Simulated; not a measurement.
**Molecular dynamics, with input and output: C₂H₆AlFS (part 1 of 5)**

System: C₂H₆AlFS.
Method: RKS LDA/def2-SVP.

It belongs to a series of runs on one base structure; here: dynamics from the highest image of the converged band. Figures and captions count atoms from 1; the log counts them from 0 in places.

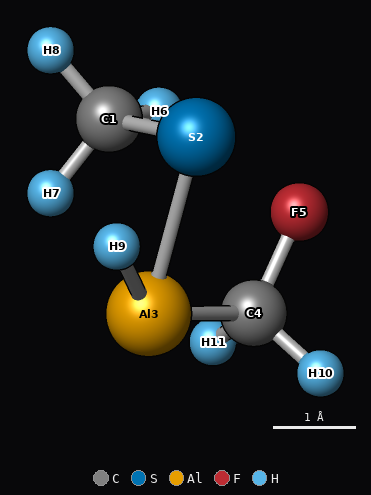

*The input geometry (ball-and-stick view, seen at a tilt; atoms are numbered from 1 in the order of the input). Sticks mark near contacts.*

Input
```yaml
crystal:
  periodic: [false, false, false]
  atoms:
    - { symbol: C, position_ang: [-1.197521, -0.476972, 0.7237] }
    - { symbol: S, position_ang: [-0.310631, 0.635194, 1.807384] }
    - { symbol: Al, position_ang: [1.246857, -0.5139, 0.330056] }
    - { symbol: C, position_ang: [0.949591, 0.593761, -1.329773] }
    - { symbol: F, position_ang: [-0.16239, 1.399616, -1.240614] }
    - { symbol: H, position_ang: [-1.489687, 0.055353, -0.205008] }
    - { symbol: H, position_ang: [-0.539884, -1.391108, 0.427415] }
    - { symbol: H, position_ang: [-2.061263, -0.964398, 1.220991] }
    - { symbol: H, position_ang: [0.915594, -0.571656, 2.019993] }
    - { symbol: H, position_ang: [1.852312, 1.233917, -1.497629] }
    - { symbol: H, position_ang: [0.862224, -0.056706, -2.235816] }
basis:
  gaussian: { orbitals: def2-SVP }
hamiltonian:
  xc: lda
md:
  timestep: 0.5
  n_steps: 200
  ensemble: nve
  temperature: 300.0
  initial_velocities: maxwell_boltzmann
  seed: 9562
```

Run as:
```bash
dft run input.yaml --threads 2 --pin off --max-ram 3072MiB --backend cpu --events-out ev --progress --plain --runs-dir out
```

What the program printed
```
Engine: dft, aarch64-unknown-linux-gnu
Functional definition: SPW92
  exchange = slater_x
  correlation = pw_c
1210 factors; their error is unknown
mean field evaluation 1: about -22196.6498 eV, gradient 6.1e1 eV
mean field evaluation 2: about -22173.3546 eV, gradient 1.0e2 eV
mean field evaluation 4: about -22205.3811 eV, gradient 1.4e1 eV
mean field evaluation 8: about -22206.1671 eV, gradient 1.4e-1 eV
mean field evaluation 16: about -22206.1024 eV, gradient 2.5e-3 eV
mean field -22206.10240495 eV, -816.0592115452 hartree, gradient 4.9e-5 eV, S^2 0.000000; 0 other end points of the search recorded, 0 dependent functions left out
the calculation of the forces begins
reference -22206.10243904 eV, -816.0592127977 hartree; 28, 28 occupied and 80, 80 virtual orbitals, 1210 factors
md step     0: t =     0.00 fs  T =   300.0 K  F+E_penalty+E_count = -22206.10240495 eV  E_kin = 0.349002 eV  conserved = -22205.75340295 eV  (29 SCF iters)
these checks for a lower state are left out or cut short: starts, cluster_reference, orbital_swaps, neighbouring_geometries, increment
1210 factors; their error is unknown
mean field -22206.09521512 eV, -816.0589473238 hartree, gradient 2.2e-5 eV, S^2 0.000000; 0 other end points of the search recorded, 0 dependent functions left out
the calculation of the forces begins
reference -22206.09524920 eV, -816.0589485761 hartree; 28, 28 occupied and 80, 80 virtual orbitals, 1210 factors
md step     1: t =     0.50 fs  T =   294.0 K  F+E_penalty+E_count = -22206.09521512 eV  E_kin = 0.341989 eV  conserved = -22205.75322661 eV  (30 SCF iters)
[... from here on the SCF iterations and repeated set-up lines of each step are left out, up to the last step ...]
md step     2: t =     1.00 fs  T =   277.5 K  F+E_penalty+E_count = -22206.07578588 eV  E_kin = 0.322869 eV  conserved = -22205.75291700 eV  (31 SCF iters)
md step     3: t =     1.50 fs  T =   254.6 K  F+E_penalty+E_count = -22206.04875256 eV  E_kin = 0.296182 eV  conserved = -22205.75257094 eV  (32 SCF iters)
md step     4: t =     2.00 fs  T =   229.7 K  F+E_penalty+E_count = -22206.01944731 eV  E_kin = 0.267182 eV  conserved = -22205.75226530 eV  (31 SCF iters)
md step     5: t =     2.50 fs  T =   206.8 K  F+E_penalty+E_count = -22205.99265668 eV  E_kin = 0.240606 eV  conserved = -22205.75205038 eV  (31 SCF iters)
md step     6: t =     3.00 fs  T =   189.0 K  F+E_penalty+E_count = -22205.97178639 eV  E_kin = 0.219836 eV  conserved = -22205.75195087 eV  (30 SCF iters)
md step     7: t =     3.50 fs  T =   177.5 K  F+E_penalty+E_count = -22205.95843151 eV  E_kin = 0.206460 eV  conserved = -22205.75197150 eV  (31 SCF iters)
md step     8: t =     4.00 fs  T =   172.1 K  F+E_penalty+E_count = -22205.95228039 eV  E_kin = 0.200178 eV  conserved = -22205.75210219 eV  (31 SCF iters)
md step     9: t =     4.50 fs  T =   171.0 K  F+E_penalty+E_count = -22205.95127842 eV  E_kin = 0.198958 eV  conserved = -22205.75232043 eV  (31 SCF iters)
md step    10: t =     5.00 fs  T =   171.4 K  F+E_penalty+E_count = -22205.95201692 eV  E_kin = 0.199428 eV  conserved = -22205.75258908 eV  (31 SCF iters)
md step    11: t =     5.50 fs  T =   169.8 K  F+E_penalty+E_count = -22205.95037498 eV  E_kin = 0.197525 eV  conserved = -22205.75285014 eV  (31 SCF iters)
md step    12: t =     6.00 fs  T =   162.9 K  F+E_penalty+E_count = -22205.94248438 eV  E_kin = 0.189462 eV  conserved = -22205.75302202 eV  (31 SCF iters)
md step    13: t =     6.50 fs  T =   148.7 K  F+E_penalty+E_count = -22205.92602287 eV  E_kin = 0.173010 eV  conserved = -22205.75301274 eV  (30 SCF iters)
md step    14: t =     7.00 fs  T =   127.9 K  F+E_penalty+E_count = -22205.90159212 eV  E_kin = 0.148830 eV  conserved = -22205.75276175 eV  (30 SCF iters)
md step    15: t =     7.50 fs  T =   104.2 K  F+E_penalty+E_count = -22205.87352606 eV  E_kin = 0.121223 eV  conserved = -22205.75230283 eV  (30 SCF iters)
md step    16: t =     8.00 fs  T =    83.7 K  F+E_penalty+E_count = -22205.84921559 eV  E_kin = 0.097413 eV  conserved = -22205.75180276 eV  (32 SCF iters)
md step    17: t =     8.50 fs  T =    73.0 K  F+E_penalty+E_count = -22205.83647828 eV  E_kin = 0.084972 eV  conserved = -22205.75150662 eV  (31 SCF iters)
md step    18: t =     9.00 fs  T =    75.9 K  F+E_penalty+E_count = -22205.83986530 eV  E_kin = 0.088277 eV  conserved = -22205.75158804 eV  (31 SCF iters)
md step    19: t =     9.50 fs  T =    91.2 K  F+E_penalty+E_count = -22205.85810850 eV  E_kin = 0.106092 eV  conserved = -22205.75201661 eV  (30 SCF iters)
md step    20: t =    10.00 fs  T =   113.5 K  F+E_penalty+E_count = -22205.88458363 eV  E_kin = 0.132008 eV  conserved = -22205.75257543 eV  (31 SCF iters)
md step    21: t =    10.50 fs  T =   135.4 K  F+E_penalty+E_count = -22205.91053231 eV  E_kin = 0.157519 eV  conserved = -22205.75301368 eV  (31 SCF iters)
md step    22: t =    11.00 fs  T =   151.0 K  F+E_penalty+E_count = -22205.92886449 eV  E_kin = 0.175676 eV  conserved = -22205.75318897 eV  (30 SCF iters)
md step    23: t =    11.50 fs  T =   157.6 K  F+E_penalty+E_count = -22205.93642637 eV  E_kin = 0.183323 eV  conserved = -22205.75310353 eV  (31 SCF iters)
md step    24: t =    12.00 fs  T =   155.8 K  F+E_penalty+E_count = -22205.93411603 eV  E_kin = 0.181265 eV  conserved = -22205.75285133 eV  (31 SCF iters)
md step    25: t =    12.50 fs  T =   148.7 K  F+E_penalty+E_count = -22205.92554595 eV  E_kin = 0.172998 eV  conserved = -22205.75254764 eV  (30 SCF iters)
md step    26: t =    13.00 fs  T =   140.1 K  F+E_penalty+E_count = -22205.91529262 eV  E_kin = 0.163009 eV  conserved = -22205.75228322 eV  (30 SCF iters)
md step    27: t =    13.50 fs  T =   133.5 K  F+E_penalty+E_count = -22205.90745688 eV  E_kin = 0.155348 eV  conserved = -22205.75210878 eV  (30 SCF iters)
md step    28: t =    14.00 fs  T =   131.3 K  F+E_penalty+E_count = -22205.90481054 eV  E_kin = 0.152771 eV  conserved = -22205.75203997 eV  (30 SCF iters)
md step    29: t =    14.50 fs  T =   134.5 K  F+E_penalty+E_count = -22205.90849045 eV  E_kin = 0.156421 eV  conserved = -22205.75206973 eV  (30 SCF iters)
md step    30: t =    15.00 fs  T =   142.6 K  F+E_penalty+E_count = -22205.91806441 eV  E_kin = 0.165883 eV  conserved = -22205.75218120 eV  (30 SCF iters)
md step    31: t =    15.50 fs  T =   154.2 K  F+E_penalty+E_count = -22205.93178034 eV  E_kin = 0.179425 eV  conserved = -22205.75235515 eV  (30 SCF iters)
md step    32: t =    16.00 fs  T =   167.0 K  F+E_penalty+E_count = -22205.94688266 eV  E_kin = 0.194312 eV  conserved = -22205.75257066 eV  (30 SCF iters)
md step    33: t =    16.50 fs  T =   178.1 K  F+E_penalty+E_count = -22205.95998121 eV  E_kin = 0.207182 eV  conserved = -22205.75279960 eV  (30 SCF iters)
md step    34: t =    17.00 fs  T =   184.4 K  F+E_penalty+E_count = -22205.96754652 eV  E_kin = 0.214548 eV  conserved = -22205.75299835 eV  (31 SCF iters)
md step    35: t =    17.50 fs  T =   183.5 K  F+E_penalty+E_count = -22205.96663472 eV  E_kin = 0.213529 eV  conserved = -22205.75310539 eV  (31 SCF iters)
md step    36: t =    18.00 fs  T =   174.3 K  F+E_penalty+E_count = -22205.95585846 eV  E_kin = 0.202806 eV  conserved = -22205.75305286 eV  (30 SCF iters)
md step    37: t =    18.50 fs  T =   157.8 K  F+E_penalty+E_count = -22205.93639318 eV  E_kin = 0.183592 eV  conserved = -22205.75280159 eV  (30 SCF iters)
md step    38: t =    19.00 fs  T =   137.6 K  F+E_penalty+E_count = -22205.91247871 eV  E_kin = 0.160089 eV  conserved = -22205.75238942 eV  (30 SCF iters)
md step    39: t =    19.50 fs  T =   119.3 K  F+E_penalty+E_count = -22205.89071679 eV  E_kin = 0.138759 eV  conserved = -22205.75195735 eV  (31 SCF iters)
md step    40: t =    20.00 fs  T =   108.4 K  F+E_penalty+E_count = -22205.87786355 eV  E_kin = 0.126163 eV  conserved = -22205.75170033 eV  (31 SCF iters)
md step    41: t =    20.50 fs  T =   108.4 K  F+E_penalty+E_count = -22205.87788578 eV  E_kin = 0.126133 eV  conserved = -22205.75175257 eV  (31 SCF iters)
md step    42: t =    21.00 fs  T =   118.5 K  F+E_penalty+E_count = -22205.88998616 eV  E_kin = 0.137899 eV  conserved = -22205.75208676 eV  (31 SCF iters)
md step    43: t =    21.50 fs  T =   134.5 K  F+E_penalty+E_count = -22205.90901403 eV  E_kin = 0.156485 eV  conserved = -22205.75252883 eV  (31 SCF iters)
md step    44: t =    22.00 fs  T =   150.6 K  F+E_penalty+E_count = -22205.92805315 eV  E_kin = 0.175178 eV  conserved = -22205.75287480 eV  (31 SCF iters)
md step    45: t =    22.50 fs  T =   162.0 K  F+E_penalty+E_count = -22205.94151397 eV  E_kin = 0.188510 eV  conserved = -22205.75300441 eV  (31 SCF iters)
md step    46: t =    23.00 fs  T =   166.9 K  F+E_penalty+E_count = -22205.94704295 eV  E_kin = 0.194128 eV  conserved = -22205.75291523 eV  (31 SCF iters)
md step    47: t =    23.50 fs  T =   165.9 K  F+E_penalty+E_count = -22205.94567465 eV  E_kin = 0.192989 eV  conserved = -22205.75268557 eV  (31 SCF iters)
md step    48: t =    24.00 fs  T =   161.9 K  F+E_penalty+E_count = -22205.94071561 eV  E_kin = 0.188298 eV  conserved = -22205.75241716 eV  (31 SCF iters)
md step    49: t =    24.50 fs  T =   158.2 K  F+E_penalty+E_count = -22205.93620827 eV  E_kin = 0.184017 eV  conserved = -22205.75219168 eV  (31 SCF iters)
md step    50: t =    25.00 fs  T =   157.8 K  F+E_penalty+E_count = -22205.93563810 eV  E_kin = 0.183583 eV  conserved = -22205.75205517 eV  (31 SCF iters)
md step    51: t =    25.50 fs  T =   162.6 K  F+E_penalty+E_count = -22205.94117091 eV  E_kin = 0.189151 eV  conserved = -22205.75201965 eV  (31 SCF iters)
md step    52: t =    26.00 fs  T =   173.1 K  F+E_penalty+E_count = -22205.95341479 eV  E_kin = 0.201340 eV  conserved = -22205.75207523 eV  (31 SCF iters)
md step    53: t =    26.50 fs  T =   188.5 K  F+E_penalty+E_count = -22205.97153741 eV  E_kin = 0.219333 eV  conserved = -22205.75220404 eV  (29 SCF iters)
md step    54: t =    27.00 fs  T =   207.3 K  F+E_penalty+E_count = -22205.99354099 eV  E_kin = 0.241154 eV  conserved = -22205.75238720 eV  (29 SCF iters)
md step    55: t =    27.50 fs  T =   226.9 K  F+E_penalty+E_count = -22206.01657403 eV  E_kin = 0.263968 eV  conserved = -22205.75260610 eV  (30 SCF iters)
md step    56: t =    28.00 fs  T =   244.5 K  F+E_penalty+E_count = -22206.03726305 eV  E_kin = 0.284427 eV  conserved = -22205.75283581 eV  (30 SCF iters)
md step    57: t =    28.50 fs  T =   257.1 K  F+E_penalty+E_count = -22206.05214899 eV  E_kin = 0.299112 eV  conserved = -22205.75303722 eV  (31 SCF iters)
md step    58: t =    29.00 fs  T =   262.3 K  F+E_penalty+E_count = -22206.05833818 eV  E_kin = 0.305186 eV  conserved = -22205.75315215 eV  (31 SCF iters)
md step    59: t =    29.50 fs  T =   259.0 K  F+E_penalty+E_count = -22206.05440233 eV  E_kin = 0.301287 eV  conserved = -22205.75311582 eV  (30 SCF iters)
md step    60: t =    30.00 fs  T =   247.9 K  F+E_penalty+E_count = -22206.04132586 eV  E_kin = 0.288435 eV  conserved = -22205.75289084 eV  (32 SCF iters)
md step    61: t =    30.50 fs  T =   232.5 K  F+E_penalty+E_count = -22206.02297945 eV  E_kin = 0.270467 eV  conserved = -22205.75251284 eV  (30 SCF iters)
md step    62: t =    31.00 fs  T =   217.8 K  F+E_penalty+E_count = -22206.00545114 eV  E_kin = 0.253336 eV  conserved = -22205.75211547 eV  (29 SCF iters)
md step    63: t =    31.50 fs  T =   208.9 K  F+E_penalty+E_count = -22205.99495761 eV  E_kin = 0.243075 eV  conserved = -22205.75188233 eV  (29 SCF iters)
md step    64: t =    32.00 fs  T =   209.0 K  F+E_penalty+E_count = -22205.99509289 eV  E_kin = 0.243159 eV  conserved = -22205.75193402 eV  (30 SCF iters)
md step    65: t =    32.50 fs  T =   217.3 K  F+E_penalty+E_count = -22206.00505619 eV  E_kin = 0.252818 eV  conserved = -22205.75223849 eV  (30 SCF iters)
md step    66: t =    33.00 fs  T =   230.0 K  F+E_penalty+E_count = -22206.02015053 eV  E_kin = 0.267523 eV  conserved = -22205.75262768 eV  (30 SCF iters)
md step    67: t =    33.50 fs  T =   241.9 K  F+E_penalty+E_count = -22206.03428775 eV  E_kin = 0.281375 eV  conserved = -22205.75291272 eV  (30 SCF iters)
md step    68: t =    34.00 fs  T =   249.2 K  F+E_penalty+E_count = -22206.04285917 eV  E_kin = 0.289869 eV  conserved = -22205.75298984 eV  (30 SCF iters)
md step    69: t =    34.50 fs  T =   250.6 K  F+E_penalty+E_count = -22206.04438388 eV  E_kin = 0.291513 eV  conserved = -22205.75287100 eV  (31 SCF iters)
md step    70: t =    35.00 fs  T =   247.4 K  F+E_penalty+E_count = -22206.04043040 eV  E_kin = 0.287787 eV  conserved = -22205.75264379 eV  (30 SCF iters)
md step    71: t =    35.50 fs  T =   242.3 K  F+E_penalty+E_count = -22206.03434179 eV  E_kin = 0.281930 eV  conserved = -22205.75241228 eV  (29 SCF iters)
md step    72: t =    36.00 fs  T =   238.4 K  F+E_penalty+E_count = -22206.02964753 eV  E_kin = 0.277396 eV  conserved = -22205.75225190 eV  (29 SCF iters)
md step    73: t =    36.50 fs  T =   237.8 K  F+E_penalty+E_count = -22206.02886521 eV  E_kin = 0.276673 eV  conserved = -22205.75219192 eV  (30 SCF iters)
md step    74: t =    37.00 fs  T =   241.4 K  F+E_penalty+E_count = -22206.03299553 eV  E_kin = 0.280775 eV  conserved = -22205.75222077 eV  (30 SCF iters)
md step    75: t =    37.50 fs  T =   248.7 K  F+E_penalty+E_count = -22206.04164540 eV  E_kin = 0.289338 eV  conserved = -22205.75230721 eV  (30 SCF iters)
md step    76: t =    38.00 fs  T =   258.8 K  F+E_penalty+E_count = -22206.05348825 eV  E_kin = 0.301069 eV  conserved = -22205.75241946 eV  (30 SCF iters)
md step    77: t =    38.50 fs  T =   270.1 K  F+E_penalty+E_count = -22206.06676258 eV  E_kin = 0.314227 eV  conserved = -22205.75253554 eV  (31 SCF iters)
md step    78: t =    39.00 fs  T =   281.1 K  F+E_penalty+E_count = -22206.07964346 eV  E_kin = 0.327001 eV  conserved = -22205.75264212 eV  (31 SCF iters)
md step    79: t =    39.50 fs  T =   290.3 K  F+E_penalty+E_count = -22206.09049722 eV  E_kin = 0.337772 eV  conserved = -22205.75272510 eV  (29 SCF iters)
md step    80: t =    40.00 fs  T =   296.9 K  F+E_penalty+E_count = -22206.09814245 eV  E_kin = 0.345382 eV  conserved = -22205.75276076 eV  (29 SCF iters)
md step    81: t =    40.50 fs  T =   300.4 K  F+E_penalty+E_count = -22206.10222905 eV  E_kin = 0.349512 eV  conserved = -22205.75271722 eV  (29 SCF iters)
md step    82: t =    41.00 fs  T =   301.8 K  F+E_penalty+E_count = -22206.10370117 eV  E_kin = 0.351129 eV  conserved = -22205.75257187 eV  (30 SCF iters)
md step    83: t =    41.50 fs  T =   303.2 K  F+E_penalty+E_count = -22206.10507298 eV  E_kin = 0.352731 eV  conserved = -22205.75234186 eV  (29 SCF iters)
md step    84: t =    42.00 fs  T =   307.7 K  F+E_penalty+E_count = -22206.11006850 eV  E_kin = 0.357959 eV  conserved = -22205.75210958 eV  (29 SCF iters)
md step    85: t =    42.50 fs  T =   318.3 K  F+E_penalty+E_count = -22206.12230797 eV  E_kin = 0.370303 eV  conserved = -22205.75200509 eV  (29 SCF iters)
md step    86: t =    43.00 fs  T =   336.3 K  F+E_penalty+E_count = -22206.14334439 eV  E_kin = 0.391209 eV  conserved = -22205.75213491 eV  (29 SCF iters)
md step    87: t =    43.50 fs  T =   359.8 K  F+E_penalty+E_count = -22206.17111236 eV  E_kin = 0.418615 eV  conserved = -22205.75249772 eV  (29 SCF iters)
md step    88: t =    44.00 fs  T =   384.3 K  F+E_penalty+E_count = -22206.19999141 eV  E_kin = 0.447029 eV  conserved = -22205.75296236 eV  (29 SCF iters)
md step    89: t =    44.50 fs  T =   403.5 K  F+E_penalty+E_count = -22206.22278586 eV  E_kin = 0.469451 eV  conserved = -22205.75333436 eV  (29 SCF iters)
md step    90: t =    45.00 fs  T =   412.8 K  F+E_penalty+E_count = -22206.23365085 eV  E_kin = 0.480191 eV  conserved = -22205.75346031 eV  (29 SCF iters)
md step    91: t =    45.50 fs  T =   410.1 K  F+E_penalty+E_count = -22206.23043744 eV  E_kin = 0.477142 eV  conserved = -22205.75329576 eV  (29 SCF iters)
md step    92: t =    46.00 fs  T =   397.6 K  F+E_penalty+E_count = -22206.21541893 eV  E_kin = 0.462508 eV  conserved = -22205.75291068 eV  (29 SCF iters)
md step    93: t =    46.50 fs  T =   379.8 K  F+E_penalty+E_count = -22206.19428355 eV  E_kin = 0.441836 eV  conserved = -22205.75244734 eV  (29 SCF iters)
md step    94: t =    47.00 fs  T =   362.7 K  F+E_penalty+E_count = -22206.17400111 eV  E_kin = 0.421941 eV  conserved = -22205.75206039 eV  (29 SCF iters)
md step    95: t =    47.50 fs  T =   351.2 K  F+E_penalty+E_count = -22206.16047687 eV  E_kin = 0.408617 eV  conserved = -22205.75185972 eV  (29 SCF iters)
md step    96: t =    48.00 fs  T =   348.1 K  F+E_penalty+E_count = -22206.15686121 eV  E_kin = 0.404985 eV  conserved = -22205.75187662 eV  (29 SCF iters)
md step    97: t =    48.50 fs  T =   353.3 K  F+E_penalty+E_count = -22206.16303060 eV  E_kin = 0.410964 eV  conserved = -22205.75206621 eV  (29 SCF iters)
md step    98: t =    49.00 fs  T =   364.4 K  F+E_penalty+E_count = -22206.17621693 eV  E_kin = 0.423876 eV  conserved = -22205.75234127 eV  (29 SCF iters)
md step    99: t =    49.50 fs  T =   377.9 K  F+E_penalty+E_count = -22206.19229436 eV  E_kin = 0.439678 eV  conserved = -22205.75261666 eV  (29 SCF iters)
md step   100: t =    50.00 fs  T =   390.5 K  F+E_penalty+E_count = -22206.20707911 eV  E_kin = 0.454241 eV  conserved = -22205.75283785 eV  (29 SCF iters)
md step   101: t =    50.50 fs  T =   399.0 K  F+E_penalty+E_count = -22206.21720227 eV  E_kin = 0.464218 eV  conserved = -22205.75298436 eV  (30 SCF iters)
md step   102: t =    51.00 fs  T =   401.8 K  F+E_penalty+E_count = -22206.22047882 eV  E_kin = 0.467423 eV  conserved = -22205.75305578 eV  (30 SCF iters)
md step   103: t =    51.50 fs  T =   397.9 K  F+E_penalty+E_count = -22206.21597935 eV  E_kin = 0.462930 eV  conserved = -22205.75304969 eV  (29 SCF iters)
md step   104: t =    52.00 fs  T =   387.8 K  F+E_penalty+E_count = -22206.20410085 eV  E_kin = 0.451150 eV  conserved = -22205.75295085 eV  (29 SCF iters)
md step   105: t =    52.50 fs  T =   373.1 K  F+E_penalty+E_count = -22206.18678214 eV  E_kin = 0.434041 eV  conserved = -22205.75274078 eV  (30 SCF iters)
md step   106: t =    53.00 fs  T =   357.0 K  F+E_penalty+E_count = -22206.16770535 eV  E_kin = 0.415275 eV  conserved = -22205.75242990 eV  (30 SCF iters)
md step   107: t =    53.50 fs  T =   343.8 K  F+E_penalty+E_count = -22206.15201793 eV  E_kin = 0.399926 eV  conserved = -22205.75209185 eV  (30 SCF iters)
md step   108: t =    54.00 fs  T =   338.0 K  F+E_penalty+E_count = -22206.14511080 eV  E_kin = 0.393249 eV  conserved = -22205.75186201 eV  (30 SCF iters)
md step   109: t =    54.50 fs  T =   342.7 K  F+E_penalty+E_count = -22206.15053923 eV  E_kin = 0.398665 eV  conserved = -22205.75187394 eV  (30 SCF iters)
md step   110: t =    55.00 fs  T =   357.5 K  F+E_penalty+E_count = -22206.16804665 eV  E_kin = 0.415880 eV  conserved = -22205.75216695 eV  (29 SCF iters)
md step   111: t =    55.50 fs  T =   378.5 K  F+E_penalty+E_count = -22206.19302359 eV  E_kin = 0.440380 eV  conserved = -22205.75264380 eV  (29 SCF iters)
md step   112: t =    56.00 fs  T =   399.6 K  F+E_penalty+E_count = -22206.21798877 eV  E_kin = 0.464865 eV  conserved = -22205.75312328 eV  (30 SCF iters)
md step   113: t =    56.50 fs  T =   414.2 K  F+E_penalty+E_count = -22206.23532949 eV  E_kin = 0.481887 eV  conserved = -22205.75344266 eV  (30 SCF iters)
```

Timing: the LDA/def2-SVP dynamics run behind this (11 atoms in its input) took 3.5 min (wall time) on 2 threads of Arm Neoverse V2, with a peak memory of 0.14 GiB. The host was shared, and the program was a development build.
